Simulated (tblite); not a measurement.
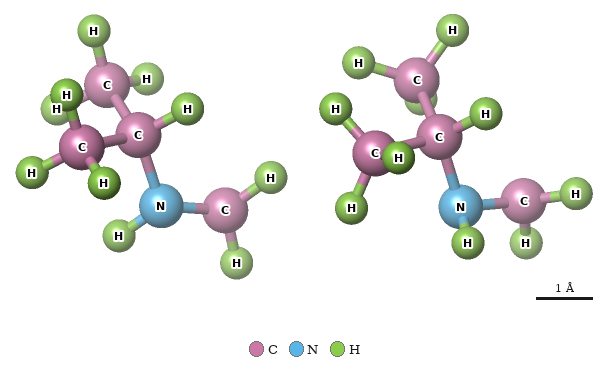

Two geometries of C4H10N (multiplicity 2), drawn at one scale. One is the start of a relaxation, the other its converged end. Style: ball-and-stick. Shown from a free direction.

Level of theory: GFN2-xTB geometry optimisation, gas phase in tblite 0.8.0. 

Which one is relaxed?

The left one is the relaxed one. The largest move after the best rigid fit is that of an H atom, 1.39 Å. By element the largest moves are H 1.39 Å, C 0.28 Å, N 0.11 Å. Near-neighbour distances that change, for instance: C–N 1.433 → 1.388 Å, C–H 1.126 → 1.089 Å, H–N 1.048 → 1.013 Å, C–H 1.106 → 1.074 Å. Bond angles that change, for instance: C–N–H 106.1° → 112.9°, C–N–C 112.7° → 119.2°, C–C–H 114.9° → 109.8°. Among other motions, groups turn about C–C by about 60°, C–C by about 45°. After 140 geometry steps the energy has fallen by 27.3 kcal/mol. The run took 0.64 s on 1 thread of Arm Neoverse V1, on a shared host.
